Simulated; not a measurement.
# CH$_{8}$AlNO$_{3}$: what the fields show

Input

```
crystal:
  periodic: [false, false, false]
  atoms:
    - {symbol: Al, position_ang: [-0.442180, -0.672390, -0.202035]}
    - {symbol: O, position_ang: [0.790574, -0.827300, -1.755852]}
    - {symbol: O, position_ang: [0.035369, -1.805983, 0.982064]}
    - {symbol: O, position_ang: [-1.752448, -0.949201, -1.296089]}
    - {symbol: H, position_ang: [1.145774, 0.074526, -1.765648]}
    - {symbol: N, position_ang: [-0.039161, 1.025878, 0.228899]}
    - {symbol: C, position_ang: [0.683566, 1.456065, 1.409266]}
    - {symbol: H, position_ang: [0.176481, -0.909163, -2.499757]}
    - {symbol: H, position_ang: [-0.007966, -2.749105, 0.845804]}
    - {symbol: H, position_ang: [-2.654410, -1.101227, -1.026737]}
    - {symbol: H, position_ang: [-0.612031, 1.767832, -0.144641]}
    - {symbol: H, position_ang: [0.027914, 1.840468, 2.202022]}
    - {symbol: H, position_ang: [1.420479, 2.239443, 1.187865]}
    - {symbol: H, position_ang: [1.227937, 0.610258, 1.835040]}
basis:
  gaussian: {orbitals: def2-TZVPP}
hamiltonian: {xc: pbe0, dispersion: d4}
output: {orbitals: {seedname: orbitals}}
```

Launched as:

```sh
dft run in.yaml --threads 8 --pin off --events-out ev --progress --plain --max-ram 19148MiB
```

The product side of a reaction path; geometry: PBE0-D4/def2-TZVP.

Theory: RKS PBE0-D4/def2-TZVPP.

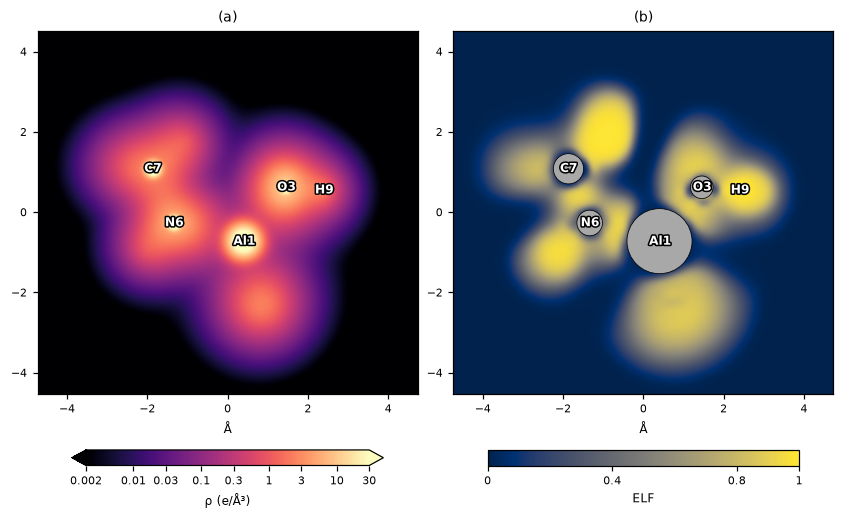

Figure 1. (a) total electron density; (b) ELF on the plane of atoms Al1, N6 and C7. Grey discs cover the atomic cores in the ELF map.

Describe what can be read from this map.

The plane passes through Al, O, N, C and H nuclei.
C–N (1.45 Å): the density is about 1.9 e/Å³ at the midpoint; the ELF peaks at about 0.90 between the atoms, as expected for a shared electron pair.
Al–O (1.71 Å): the density is about 0.89 e/Å³ at the midpoint; the ELF peaks at about 0.90 in the valence shell of O, 0.6 Å from its nucleus, and is about 0.50 at the midpoint.
Al–N (1.80 Å): the density is about 0.84 e/Å³ at the midpoint; the ELF peaks at about 0.90 between the atoms, as expected for a polar covalent bond.
O–H (0.95 Å): the density is about 3.8 e/Å³ at the midpoint; the ELF climbs to about 1 towards the hydrogen, as it does in any bond to H.
The ELF also peaks beside O4 and O3, away from the bonds: lone-pair regions.

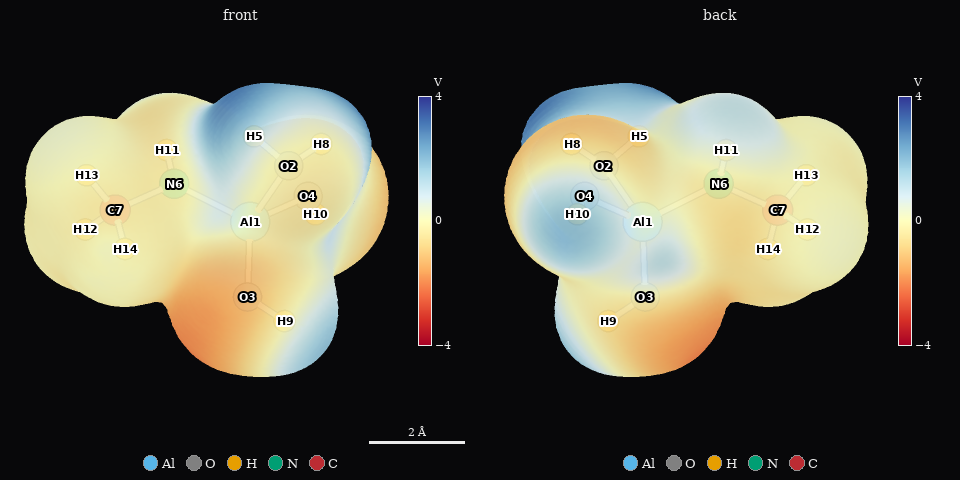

Figure 2. The electrostatic potential painted on the density surface at 0.002 e/bohr³, seen from the front and from behind; the colour scale runs from red (negative) to blue (positive).

Where is the surface potential most negative and most positive?

The most negative region (about −2.0 V) lies over O3, the most positive (about +3.0 V) over H5 and H8. O3 is a likely acceptor of a hydrogen bond.

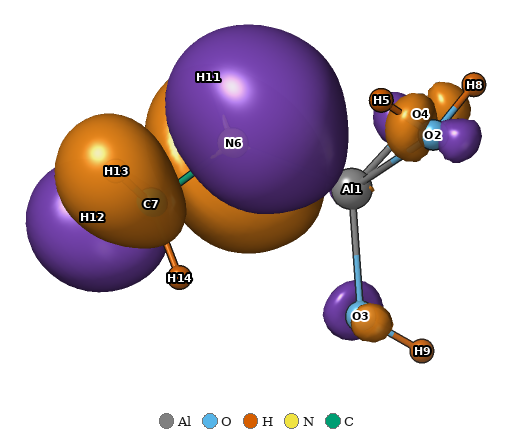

Figure 3. The HOMO at ±0.08 Å⁻³ᐟ² (orange and purple are the two phases), seen at a tilt.

Where does this orbital lie, and at what energy?

By Hirshfeld shares it lies mainly on N6 (about 60 %) and C7 (about 10 %). Its energy is −6.09 eV.

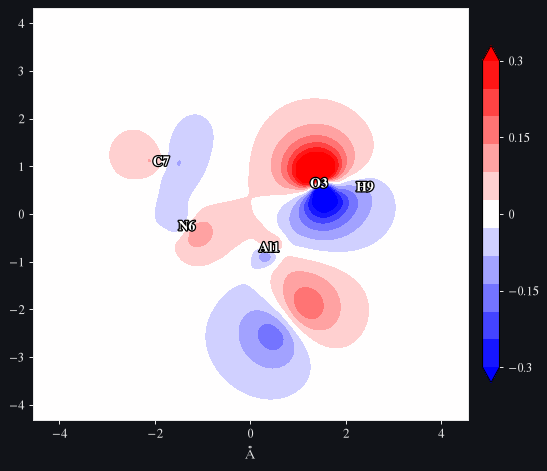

Figure 4. The HOMO−1 on the plane of atoms O3, Al1 and N6 (values in Å⁻³ᐟ²; the overall sign is arbitrary).

What is the character of this orbital?

It lies mainly on O3 (about 55 %) and O4 (about 25 %). Its energy is −8.15 eV.

Run time: the PBE0-D4/def2-TZVPP run behind this (14 atoms in its input) took 6.5 s of wall time on 8 threads of Intel Xeon at 2.5 GHz. The host was shared, and the program was a development build.
